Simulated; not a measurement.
# H2O on Nb(110), hollow start, 2x2 cell: work function, bands and core levels, part 2 of 6

What would XPS and UPS show for H2O on Nb(110), hollow start, 2x2 cell?

DFT, PBE, plane-wave PAW, default files, scalar-relativistic.

So far: Starting point; The clean face.

## 2. The clean face (continued)

The planar mean, electrostatic potential oscillates, so the rows of the table below give means over windows of 2 Å about each position, cut where the curve ends. Its maxima inside the range that stand out by 2 % of the span (Å: eV): 8.7: -0.996, 11.0: -0.981, 13.4: -2.06. Its minima: 7.5: -21.7, 9.8: -21.5, 12.2: -21.5, 14.4: -21.7.

From the Fermi level. Table of planar mean, electrostatic potential by z; means over each step:

| z (Å) | planar mean, electrostatic potential (eV) |
| --- | --- |
| 0 | 4.52 |
| 2 | 4.54 |
| 4 | 4.49 |
| 6 | 0.300 |
| 8 | -11.3 |
| 10 | -12.3 |
| 12 | -12.2 |
| 14 | -12.1 |
| 16 | 0.931 |
| 18 | 4.44 |
| 20 | 4.48 |

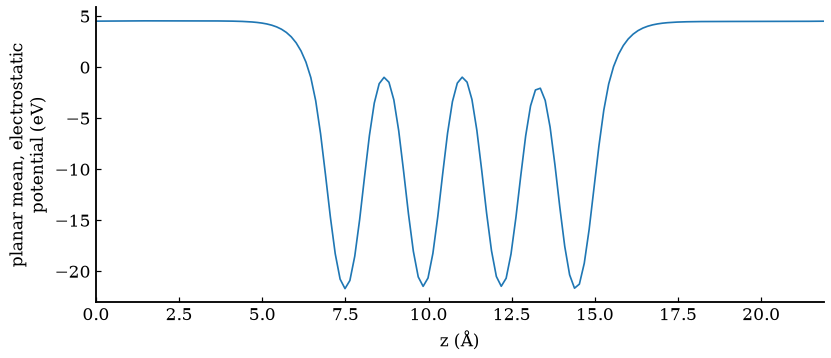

Planar mean, electrostatic potential against z.

The spectra weight each projected shell by its atomic cross section (Dirac–Hartree–Slater) and angular factor, for linear light with the analyser at 54.7° from the polarisation. Broadening, on top of any smearing of the DOS itself: a Gaussian of 0.6 eV and a Lorentzian of 0.05 eV plus 0.03 times the binding energy (full widths), Fermi edge at 77 K. Each atom is damped by exp[−depth/(λ cos θ)], θ = 45° from the normal, λ from the universal curve. Curves are cut 10 eV under the photon energy, above any shell that the free atom's threshold puts out of reach, or at the lower edge of the window: 11.2 eV at 21.2 eV, 30 eV at 40.8 eV, 30 eV at 60 eV, 30 eV at 1486.7 eV and 30 eV at 8047.8 eV. Dipole terms alone, which is rough above 3 keV; no background, satellites or final-state effects.

How the area divides among the shells (%):

| shell | 21.2 eV | 40.8 eV | 60 eV | 1486.7 eV | 8047.8 eV |
| --- | --- | --- | --- | --- | --- |
| Nb 5s | 0.1 | 0.4 | 2.2 | 3.1 | 12.9 |
| Nb 4p | 0.0 | 9.5 | 20.1 | 36.7 | 66.4 |
| Nb 4d | 99.9 | 90.1 | 77.7 | 60.0 | 20.4 |

The window's lower edge cuts through Nb 4p, so the shares at energies that reach it are artefacts of the cut.

Cross sections used, in Mb an electron:

| shell | 21.2 eV | 40.8 eV | 60 eV | 1486.7 eV | 8047.8 eV |
| --- | --- | --- | --- | --- | --- |
| Nb 5s | 0.024 | 0.027 | 0.022 | 2.0e-4 | 7.0e-6 |
| Nb 4p | - | 0.81 | 0.25 | 0.0026 | 4.0e-5 |
| Nb 4d | 5.1 | 1.1 | 0.14 | 6.5e-4 | 1.8e-6 |

At the Fermi level the DOS is 5.20 states/eV a cell, and on the broadened curves Nb 4d holds 85 % of the total there.

## 3. Relaxation

System of this step: Nb16H2O. The cell holds 19 atoms: 2 H, 1 O and 16 Nb. Its edges and angles: a = 6.620 Å, b = 5.733 Å, c = 23.722 Å, α = 90.0°, β = 90.0°, γ = 54.7°. It derives from Nb. How the cell was made: adsorbate; added: H2O; site: hollow; coverage 0.25 monolayer; cell: 2x2; on one face. Regions: ad, 3 atoms (2 H and 1 O); L1, 4 atoms (4 Nb); L2, 4 atoms (4 Nb); L3, 4 atoms (4 Nb); rest, 4 atoms (4 Nb). Vacuum lies along c.

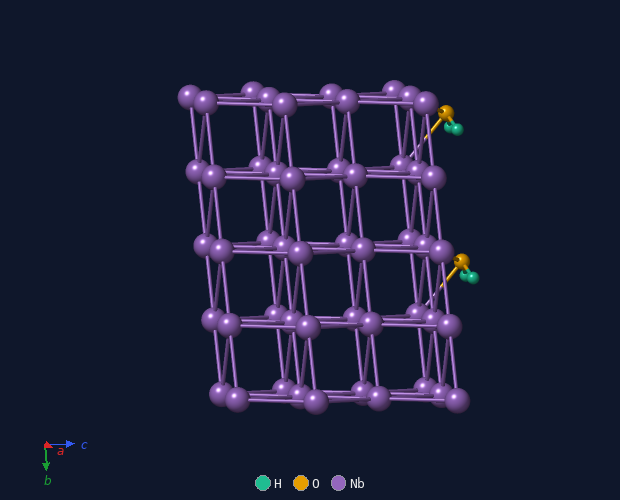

The cell of this step (hydrogen teal, oxygen orange, niobium purple). 1×2×1 cells are drawn. Some periodic images of atoms are drawn too.

The cut or typed positions aren't at rest, and spectra shift with geometry, so the relaxation comes first. 8 atoms are held to stand for the bulk. A dipole correction cancels the field between unlike faces.

Contents of input.yaml:

```yaml
crystal:
  lattice:
    - [6.62, 0.0, 0.0]
    - [3.31, 4.6810468915, 0.0]
    - [0.0, 0.0, 23.7215703372]
  atoms:
    - { symbol: H, position: [0.251824174, 0.231813713, 0.683832061] }
    - { symbol: H, position: [0.020637282, 0.231813713, 0.683832061] }
    - { symbol: O, position: [0.188344714, 0.125, 0.67329313] }
    - { symbol: Nb, position: [0.0, 0.0, 0.612167328] }
    - { symbol: Nb, position: [0.5, 0.0, 0.612167328] }
    - { symbol: Nb, position: [0.0, 0.5, 0.612167328] }
    - { symbol: Nb, position: [0.5, 0.5, 0.612167328] }
    - { symbol: Nb, position: [0.75, 0.5, 0.513500865] }
    - { symbol: Nb, position: [0.25, 0.5, 0.513500865] }
    - { symbol: Nb, position: [0.75, 0.0, 0.513500865] }
    - { symbol: Nb, position: [0.25, 0.0, 0.513500865] }
    - { symbol: Nb, position: [0.0, 0.0, 0.414834402] }
    - { symbol: Nb, position: [0.5, 0.0, 0.414834402] }
    - { symbol: Nb, position: [0.0, 0.5, 0.414834402] }
    - { symbol: Nb, position: [0.5, 0.5, 0.414834402] }
    - { symbol: Nb, position: [0.75, 0.5, 0.316167939] }
    - { symbol: Nb, position: [0.25, 0.5, 0.316167939] }
    - { symbol: Nb, position: [0.75, 0.0, 0.316167939] }
    - { symbol: Nb, position: [0.25, 0.0, 0.316167939] }
kpoints:
  mp_grid: { grid: [6, 6, 1] }
scf:
  occupations: { method: fermi_dirac, width: 0.05 }
  n_extra_bands: 15
hamiltonian:
  xc: pbe
  pseudopotentials: { kind: paw }
output:
  forces: true
  write_potential: true
  volumetric_format: []
efield:
  axis: 3
  dipole_correction: true
relax:
  f_tol: 0.03
  max_steps: 45
  constraints: [{ sites: [11, 12, 13, 14, 15, 16, 17, 18] }]
```

Started as:

```sh
dft run input.yaml --threads 8 --pin off --max-ram 20480MiB --backend cpu --events-out ev --progress --plain --runs-dir out
```

Numbers of over 12 decimals in the logs are rounded to 6 here.

The log of the run:

```text
[...]
Crystal: 19 atoms, lattice volume = 735.097 Å³
Basis set: ecut = 420 eV, 14383 PW (Γ), exchange–correlation on 90×80×320 points (8 copies of the dense FFT grid, shifted against one another)
Bands: 123, of which v1, the nominal top of the filled ones, is band 108 counted from 1 (107 counted from 0)
Symmetry: 1 space group operations
[...]
k-points: 20 of 36 (time reversal used)
[...]
SCF iter   1: F=—  HF=-73426.923884 eV  |F-HF|=—  |Δ(HF+E_count)|=         —  Δρ=8.96e-3  dr2=8.58e0  ethr=1.77e-3  p=0.177 e·Å  D=4.37e-2 V/Å  ΔV_dip=-1.04 eV  dr2_dipole=3.20e-1  V_vac-E_F(+/−)=3.84/4.88 eV  ⟨swp⟩=9.6  Hψ=11652  notcnv=0  defer=5
[...]
SCF iter   6: F=-73426.616326 eV  HF=-73426.616330 eV  |F-HF|=4.01e-6  |Δ(HF+E_count)|=   7.58e-6  Δρ=1.90e-5  dr2=7.21e-6  ethr=1.04e-8  p=0.144 e·Å  D=3.55e-2 V/Å  ΔV_dip=-0.84 eV  dr2_dipole=5.70e-7  V_vac-E_F(+/−)=3.67/4.52 eV  ⟨swp⟩=14.3  Hψ=25890  notcnv=0
SCF 1 converged in 6 iterations: F = -73426.616326 eV  dr2 = 7.21e-6
[...]
relax step   1: F+E_penalty+E_count = -73426.61632610 eV  Δ(F+E_penalty+E_count) = +0.000e0 eV  max|allowed force component| = 4.076e0 eV/Å  Δτ_max = 0.0000 Å  (6 SCF iters, dr2 threshold 2.25e-5 eV, accepted)
[...]
SCF iter   6: F=-73427.527101 eV  HF=-73427.527104 eV  |F-HF|=2.74e-6  |Δ(HF+E_count)|=   1.32e-5  Δρ=2.99e-5  dr2=1.17e-5  ethr=4.63e-8  p=0.166 e·Å  D=4.09e-2 V/Å  ΔV_dip=-0.97 eV  dr2_dipole=1.77e-7  V_vac-E_F(+/−)=3.56/4.53 eV  ⟨swp⟩=12.2  Hψ=25111  notcnv=0
SCF 2 converged in 6 iterations: F = -73427.527101 eV  dr2 = 1.17e-5
[...]
relax step   2: F+E_penalty+E_count = -73427.52710084 eV  Δ(F+E_penalty+E_count) = -9.108e-1 eV  max|allowed force component| = 7.747e-1 eV/Å  Δτ_max = 0.1948 Å  (6 SCF iters, dr2 threshold 1.00e-4 eV, accepted)
[...]
SCF iter   6: F=-73427.727463 eV  HF=-73427.727462 eV  |F-HF|=4.17e-7  |Δ(HF+E_count)|=   9.72e-6  Δρ=2.16e-5  dr2=5.75e-6  ethr=1.74e-8  p=0.170 e·Å  D=4.18e-2 V/Å  ΔV_dip=-0.99 eV  dr2_dipole=7.63e-8  V_vac-E_F(+/−)=3.54/4.54 eV  ⟨swp⟩=14.2  Hψ=25554  notcnv=0
SCF 3 converged in 6 iterations: F = -73427.727463 eV  dr2 = 5.75e-6
relax step   3: F+E_penalty+E_count = -73427.72746253 eV  Δ(F+E_penalty+E_count) = -2.004e-1 eV  max|allowed force component| = 5.296e-1 eV/Å  Δτ_max = 0.1947 Å  (6 SCF iters, dr2 threshold 3.75e-5 eV, accepted)
[... from here on, the SCF cycles and remarks between the steps are left out ...]
relax step   4: F+E_penalty+E_count = -73427.81830035 eV  Δ(F+E_penalty+E_count) = -9.084e-2 eV  max|allowed force component| = 3.037e-1 eV/Å  Δτ_max = 0.2000 Å  (6 SCF iters, dr2 threshold 1.75e-5 eV, accepted)
relax step   5: F+E_penalty+E_count = -73427.87613616 eV  Δ(F+E_penalty+E_count) = -5.784e-2 eV  max|allowed force component| = 6.027e-1 eV/Å  Δτ_max = 0.2000 Å  (6 SCF iters, dr2 threshold 3.03e-5 eV, accepted)
relax step   6: F+E_penalty+E_count = -73427.94770460 eV  Δ(F+E_penalty+E_count) = -7.157e-2 eV  max|allowed force component| = 5.460e-1 eV/Å  Δτ_max = 0.1960 Å  (6 SCF iters, dr2 threshold 1.00e-4 eV, accepted)
relax step   7: F+E_penalty+E_count = -73428.02425162 eV  Δ(F+E_penalty+E_count) = -7.655e-2 eV  max|allowed force component| = 8.151e-1 eV/Å  Δτ_max = 0.1952 Å  (5 SCF iters, dr2 threshold 1.00e-4 eV, accepted)
relax step   8: F+E_penalty+E_count = -73428.08907253 eV  Δ(F+E_penalty+E_count) = -6.482e-2 eV  max|allowed force component| = 3.246e-1 eV/Å  Δτ_max = 0.1947 Å  (5 SCF iters, dr2 threshold 1.00e-4 eV, accepted)
relax step   9: F+E_penalty+E_count = -73428.13372666 eV  Δ(F+E_penalty+E_count) = -4.465e-2 eV  max|allowed force component| = 4.163e-1 eV/Å  Δτ_max = 0.1920 Å  (6 SCF iters, dr2 threshold 1.67e-5 eV, accepted)
relax step  10: F+E_penalty+E_count = -73428.16974472 eV  Δ(F+E_penalty+E_count) = -3.602e-2 eV  max|allowed force component| = 1.629e-1 eV/Å  Δτ_max = 0.1925 Å  (5 SCF iters, dr2 threshold 2.75e-5 eV, accepted)
relax step  11: F+E_penalty+E_count = -73428.19964332 eV  Δ(F+E_penalty+E_count) = -2.990e-2 eV  max|allowed force component| = 1.210e-1 eV/Å  Δτ_max = 0.1940 Å  (7 SCF iters, dr2 threshold 4.06e-6 eV, accepted)
relax step  12: F+E_penalty+E_count = -73428.22102791 eV  Δ(F+E_penalty+E_count) = -2.138e-2 eV  max|allowed force component| = 1.364e-1 eV/Å  Δτ_max = 0.1950 Å  (6 SCF iters, dr2 threshold 2.24e-6 eV, accepted)
relax step  13: F+E_penalty+E_count = -73428.23498997 eV  Δ(F+E_penalty+E_count) = -1.396e-2 eV  max|allowed force component| = 1.422e-1 eV/Å  Δτ_max = 0.1972 Å  (6 SCF iters, dr2 threshold 1.03e-5 eV, accepted)
relax step  14: F+E_penalty+E_count = -73428.24630789 eV  Δ(F+E_penalty+E_count) = -1.132e-2 eV  max|allowed force component| = 1.393e-1 eV/Å  Δτ_max = 0.1939 Å  (5 SCF iters, dr2 threshold 2.02e-5 eV, accepted)
relax step  15: F+E_penalty+E_count = -73428.24907407 eV  Δ(F+E_penalty+E_count) = -2.766e-3 eV  max|allowed force component| = 5.365e-2 eV/Å  Δτ_max = 0.1153 Å  (5 SCF iters, dr2 threshold 1.86e-5 eV, accepted)
relax step  16: F+E_penalty+E_count = -73428.24963013 eV  Δ(F+E_penalty+E_count) = -5.561e-4 eV  max|allowed force component| = 4.084e-2 eV/Å  Δτ_max = 0.0190 Å  (6 SCF iters, accepted)
SCF iter   1: F=—  HF=-73428.250777 eV  |F-HF|=—  |Δ(HF+E_count)|=         —  Δρ=7.29e-4  dr2=3.43e-3  ethr=1.13e-5  p=0.192 e·Å  D=4.73e-2 V/Å  ΔV_dip=-1.12 eV  dr2_dipole=2.71e-4  V_vac-E_F(+/−)=3.43/4.55 eV  ⟨swp⟩=3.0  Hψ=4326  notcnv=0  defer=18
[...]
SCF iter   6: F=-73428.249908 eV  HF=-73428.249908 eV  |F-HF|=2.62e-8  |Δ(HF+E_count)|=   1.88e-8  Δρ=2.42e-6  dr2=6.84e-8  ethr=4.63e-11  p=0.191 e·Å  D=4.71e-2 V/Å  ΔV_dip=-1.12 eV  dr2_dipole=2.06e-9  V_vac-E_F(+/−)=3.43/4.55 eV  ⟨swp⟩=10.1  Hψ=21051  notcnv=0
SCF 17 converged in 6 iterations: F = -73428.249908 eV  dr2 = 6.84e-8
relax step  17: F+E_penalty+E_count = -73428.24990798 eV  Δ(F+E_penalty+E_count) = -2.778e-4 eV  max|allowed force component| = 2.253e-2 eV/Å  Δτ_max = 0.0200 Å  (6 SCF iters, accepted)
NSCF: frozen V_eff on 20 k-points
[...]
SCF converged after 6 iterations
Free energy (F): -73428.249908 eV
[...]
Internal energy: -73428.084131 eV  (E = F + TS)
E sigma→0 (E₀):  -73428.167019 eV
Entropy (-TS):   -0.165777 eV (-8.725 meV/atom)
Fermi energy:    4.909601 eV
Dipole field:    D = 0.047052 V/Å  (p = 0.191145 e·Å, saw-weighted, corrected)
Work function:   Φ+ = 3.4311 eV   Φ− = 4.5472 eV
[...]
--- Forces (eV/Å), atoms counted from 1 ---
  atom   1  H     -0.00209148    -0.01628330    -0.00135036
  atom   2  H     -0.01515257    -0.00505393     0.00145838
  atom   3  O      0.01497689     0.02253065     0.00564265
  atom   4  Nb    -0.00400682     0.00152081     0.00336312
  atom   5  Nb     0.00357497    -0.00106414     0.00556019
  atom   6  Nb     0.00331216    -0.00440137    -0.00850256
  atom   7  Nb     0.00134293    -0.00810575     0.00049118
  atom   8  Nb    -0.00340772    -0.00786384    -0.00352450
  atom   9  Nb    -0.00068769    -0.00754583    -0.00109545
  atom  10  Nb     0.00115252     0.01176288    -0.00324269
  atom  11  Nb     0.00047356     0.00571246    -0.00823655
  atom  12  Nb    -0.01047670     0.00384026    -0.39506146
  atom  13  Nb     0.00959789     0.00362624    -0.39511719
  atom  14  Nb     0.00022898    -0.00288391    -0.35577751
  atom  15  Nb     0.00180068     0.00470109    -0.53802456
  atom  16  Nb    -0.03336424     0.00261774     0.43713140
  atom  17  Nb     0.03218263     0.00234323     0.43647977
  atom  18  Nb     0.00000942    -0.04823244     0.41749710
  atom  19  Nb     0.00046708     0.04279591     0.40240145
  max |Σ_I F_I| component: 9.24e-5 eV/Å
--- Band table (eV; the first three rows and the last of 20) ---
  k-point 0: bands = [... 104 lower, 5.0876, 5.1046, 5.1189, 5.2134, 5.4785, 5.5120, 6.4114, 6.4520, ... 11 higher]
  k-point 1: bands = [... 104 lower, 5.0508, 5.0601, 5.1593, 5.2651, 5.2664, 5.3724, 5.7468, 5.7994, ... 11 higher]
  k-point 2: bands = [... 104 lower, 4.7723, 4.8502, 4.9883, 5.0735, 5.0794, 5.1350, 5.1902, 5.3308, ... 11 higher]
  k-point 19: bands = [... 104 lower, 4.5094, 4.5503, 4.5843, 4.6201, 4.6686, 4.6803, 5.0128, 5.1266, ... 11 higher]
--- Relaxed structure (17 steps of the walk, 17 accepted, 0 SCFs on fresh bases) ---
  F+E_penalty+E_count = -73428.24990798 eV   max|allowed force component| = 2.253e-2 eV/Å
  atoms:
    - { symbol: H, position: [0.038927, 0.647412, 0.721733] }
    - { symbol: H, position: [-0.190830, 0.634342, 0.721122] }
    - { symbol: O, position: [-0.011749, 0.519621, 0.714392] }
    - { symbol: Nb, position: [9.718235581088287e-5, 0.000452846, 0.606615] }
    - { symbol: Nb, position: [0.499163, 0.000605289, 0.606632] }
    - { symbol: Nb, position: [0.00126447, 0.497406, 0.614721] }
    - { symbol: Nb, position: [0.498501, 0.502632, 0.607190] }
    - { symbol: Nb, position: [0.748757, 0.500315, 0.513978] }
    - { symbol: Nb, position: [0.250956, 0.500282, 0.513939] }
    - { symbol: Nb, position: [0.751917, -0.00391913, 0.513445] }
    - { symbol: Nb, position: [0.248121, 0.0037129, 0.513261] }
    - { symbol: Nb, position: [0.0, 0.0, 0.414834402] }
    - { symbol: Nb, position: [0.5, 0.0, 0.414834402] }
    - { symbol: Nb, position: [0.0, 0.5, 0.414834402] }
    - { symbol: Nb, position: [0.500000, 0.5, 0.414834402] }
    - { symbol: Nb, position: [0.75, 0.5, 0.316167939] }
    - { symbol: Nb, position: [0.25, 0.5, 0.316167939] }
    - { symbol: Nb, position: [0.750000, 0.0, 0.316167939] }
    - { symbol: Nb, position: [0.25, 0.0, 0.316167939] }
```

The job ended after 2.9 min (8 threads of Intel Xeon 6975P-C (Granite Rapids), shared host; peak memory 3.9 GiB).

Relaxation path:

| step | energy less that of the first step (eV) | largest force component (eV/Å) |
| --- | --- | --- |
| 1 | 0.0000 | 4.0760 |
| 2 | -0.9108 | 0.7747 |
| 3 | -1.1111 | 0.5296 |
| 4 | -1.2020 | 0.3037 |
| 5 | -1.2598 | 0.6027 |
| 6 | -1.3314 | 0.5460 |
| 7 | -1.4079 | 0.8151 |
| 8 | -1.4727 | 0.3246 |
| 9 | -1.5174 | 0.4163 |
| 10 | -1.5534 | 0.1629 |
| 11 | -1.5833 | 0.1210 |
| 12 | -1.6047 | 0.1364 |
| 13 | -1.6187 | 0.1422 |
| 14 | -1.6300 | 0.1393 |
| 15 | -1.6327 | 0.0537 |
| 16 | -1.6333 | 0.0408 |
| 17 | -1.6336 | 0.0225 |

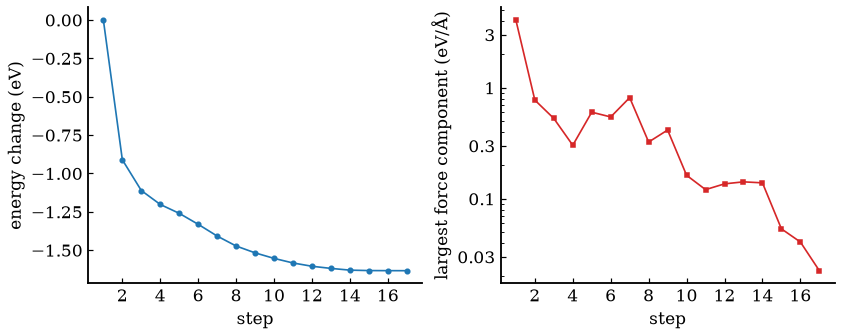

Energy and largest force along the relaxation.

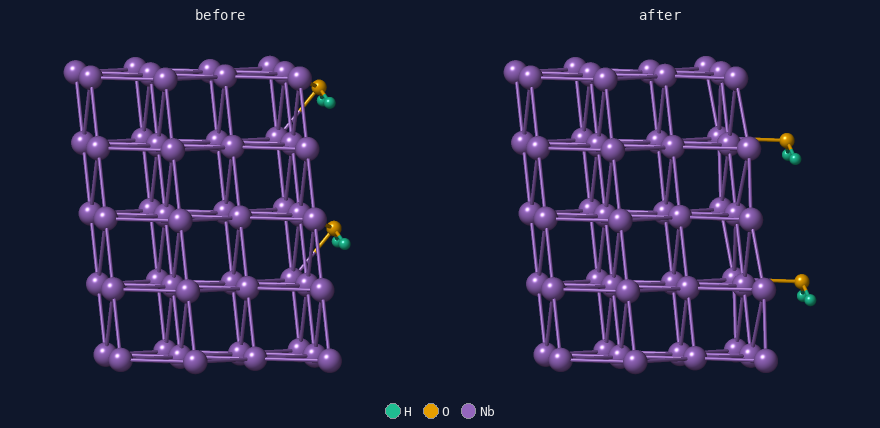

Before and after, at one scale.

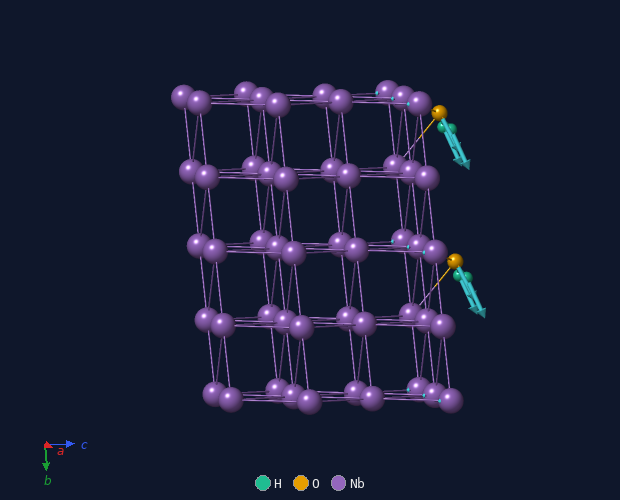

Displacements in the relaxation, scaled; the longest in the cell stands for 2.14 Å. 1×2×1 cells are drawn. Some periodic images of atoms are drawn too.

The atoms that moved most (Å):

| atom | dx | dy | dz | length |
| --- | --- | --- | --- | --- |
| H1 | -0.034 | 1.945 | 0.899 | 2.143 |
| O3 | -0.018 | 1.847 | 0.975 | 2.089 |
| H2 | -0.068 | 1.884 | 0.885 | 2.083 |
| Nb4 | 0.002 | 0.002 | -0.132 | 0.132 |
| Nb5 | -0.004 | 0.003 | -0.131 | 0.131 |
| Nb7 | -0.001 | 0.012 | -0.118 | 0.119 |
| Nb6 | 0.000 | -0.012 | 0.061 | 0.062 |
| Nb10 | 0.000 | -0.018 | -0.001 | 0.018 |

This step gave:

| Property | Result |
| --- | --- |
| free energy | -73428.2499 eV |
| energy at zero smearing | -73428.1670 eV |
| smearing term TS | 0.1658 eV |
| Fermi energy | 4.910 eV |
| symmetry operations | 1 |
| work function, upper face | 3.431 eV |
| work function, lower face | 4.547 eV |

The relaxation ends 86 meV an atom lower, with a largest force component of 0.023 eV/Å on the free atoms. For the work function, upper face, step 2 gave 4.48 eV; this run, with 19 atoms, gives 3.43 eV (-23 %).

(Continued in part 3 of 6.)

[Logs are printed without paths, hosts, clocks, repeated set-up lines and the standing remarks that a program may print on its own settings, such as how far it seeks lower states.]

[Hosts, paths, dates, database ids (printed as entryN), source tags and the programs' standing remarks are cut or masked in the printed files.]

[Maps of the electrostatic potential energy from the program leave out the sawtooth potential of an applied field or a dipole correction, so their vacuum need not be flat; work functions include it.]
